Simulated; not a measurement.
# Calculations on C$_{4}$H$_{11}$ClSi

**1. Relaxation**

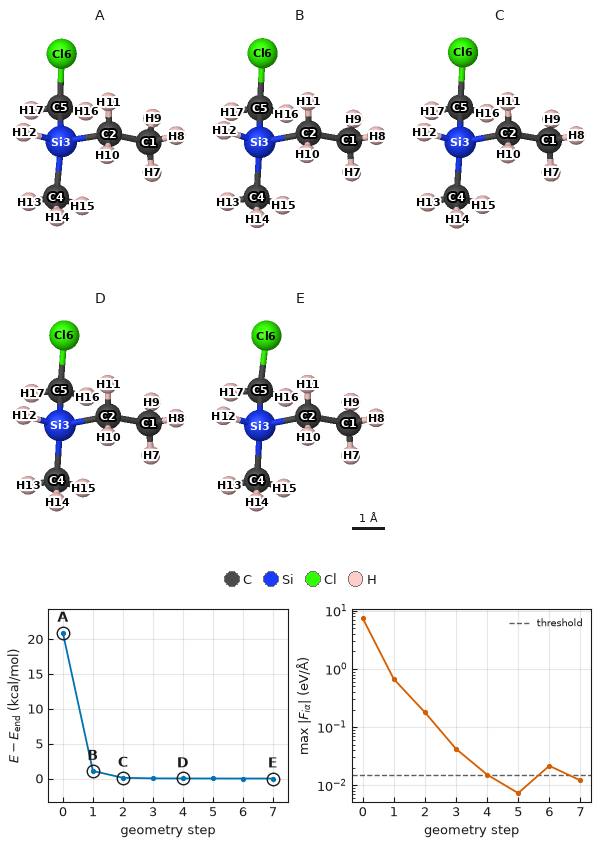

Frames of a relaxation of C₄H₁₁ClSi, marked on the history of the run. Style: ball-and-stick. Shown at a tilt.

The run was meant to prepare an end point of a later path (torsion) calculation, from a guessed geometry; whether the relaxed structure still is that end point isn't judged here.

All numbers below come from RKS PBE0-D4/STO-3G. (no spin polarisation; force threshold 0.015 eV/Å; at most 40 steps)

### What happens along the run?

After 7 geometry steps the energy has fallen by 20.9 kcal/mol. Largest force component: 7.4 eV/Å at the start, 0.012 eV/Å at the end. The atom that moves furthest after the best rigid fit is Cl6 (0.16 Å). By element the largest moves are Cl 0.16 Å, Si 0.11 Å, H 0.10 Å, C 0.09 Å. Near-neighbour distances that change, for instance: Si3–H12 1.547 → 1.445 Å, C4–H14 1.001 → 1.094 Å, C1–H9 1.168 → 1.098 Å, C1–C2 1.476 → 1.544 Å. Among the angles between lasting bonds that change: H13–C4–H15 99.9° → 107.8°, C4–Si3–C5 113.3° → 107.5°, H13–C4–H14 113.4° → 107.7°. From step 0 to 1: Si3 moves most (0.11 Å), energy −19.8 kcal/mol. From step 1 to 2: H12 moves most (0.06 Å), energy −0.98 kcal/mol. From step 2 to 4: Cl6 moves most (0.04 Å), energy −0.09 kcal/mol. From step 4 to 7: Cl6 moves most (0.07 Å), energy −0.01 kcal/mol.

```csv
step,"E − E(0), kcal/mol","largest force component, eV/Å"
0,0.00,7.4308
1,-19.82,0.6692
2,-20.80,0.1795
3,-20.88,0.0423
4,-20.89,0.0152
5,-20.90,0.0073
6,-20.90,0.0216
7,-20.90,0.0121
```

Limits of the set-up: STO-3G is a minimal basis, so the numbers are rough.

**2. Relaxation**

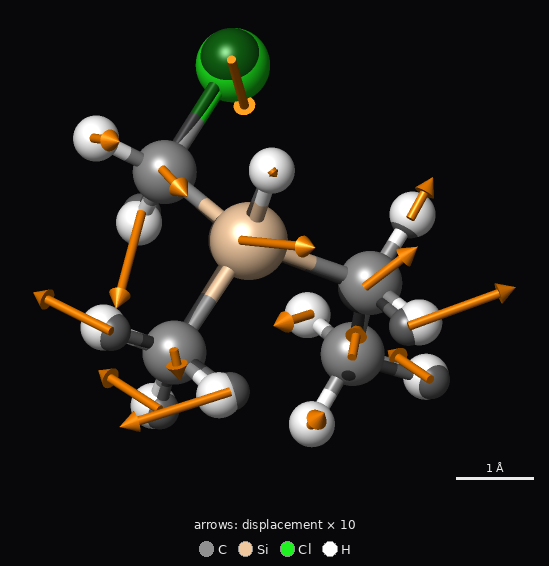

A relaxation of C4H11ClSi. The starting structure is drawn faded, the final one solid; orange arrows show the displacements, 10 times their true length. The two geometries are superimposed by the best rigid fit.

A ball-and-stick model, seen from a free direction.

The run was meant to prepare an end point of a later path (torsion) calculation, from a guessed geometry; whether the relaxed structure still is that end point isn't judged here.

Method: RKS PBE0-D4/STO-3G. (no spin polarisation; force threshold 0.015 eV/Å; at most 40 steps)

What happened in the run?

The atom that moves furthest after the best rigid fit is an H atom (0.16 Å). By element the largest moves are H 0.16 Å, Cl 0.15 Å, Si 0.15 Å, C 0.09 Å. Some distances before and after: H–Si 1.547 → 1.445 Å, C–H 1.001 → 1.094 Å, C–H 1.168 → 1.098 Å, C–C 1.476 → 1.544 Å. Bond angles that change, for instance: H–C–H 99.9° → 107.7°, C–Si–C 113.3° → 107.5°, H–C–H 113.4° → 107.8°. After 6 geometry steps the energy has fallen by 20.6 kcal/mol. The largest force component goes from 5.9 to 0.013 eV/Å. The run took about 40 core-seconds on a shared host.

Limits of the set-up: STO-3G is a minimal basis, so the numbers are rough.

**3. Path**

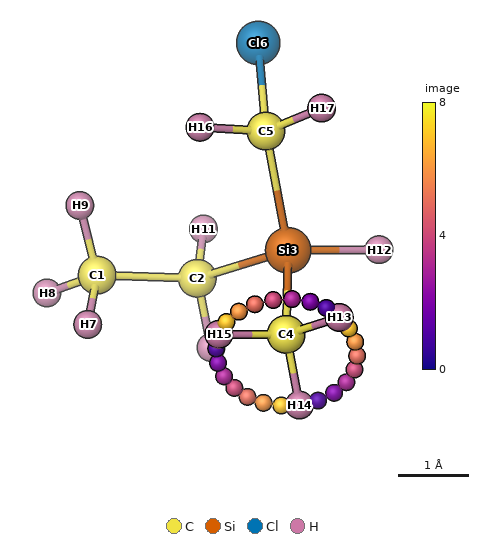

A nudged-elastic-band calculation for C4H11ClSi. Images are numbered from 0 (start) to 8 (end). The start is drawn whole; smaller spheres mark the moving atoms (H) in the later images, joined by lines and coloured by the number of the image. Style: ball-and-stick. Shown from a free direction.

All numbers below come from RKS PBE0-D4/STO-3G. Run with 7 movable images; climbing image; force threshold 0.03 eV/Å; iteration limit 40; starting path through a guess of the saddle point.

Question: What moves, how far, and at what cost in energy?

Answer: The motion is a rotation about the C–Si bond by about 120°. No bond forms or breaks between the ends. The barrier is about 0.044 eV in both directions, with image 4 at the top; the ends have the same energy. The band converged in 5 iterations. The largest component of the band force went from 9.9 to 0.021 eV/Å. The climbing image converged on the top of the path. Its vibrational analysis gives one imaginary mode (133i cm⁻¹), as a transition state must have.

Limits of the set-up: STO-3G is a minimal basis, so the numbers are rough.

The run took about 4 core-minutes on a shared host.
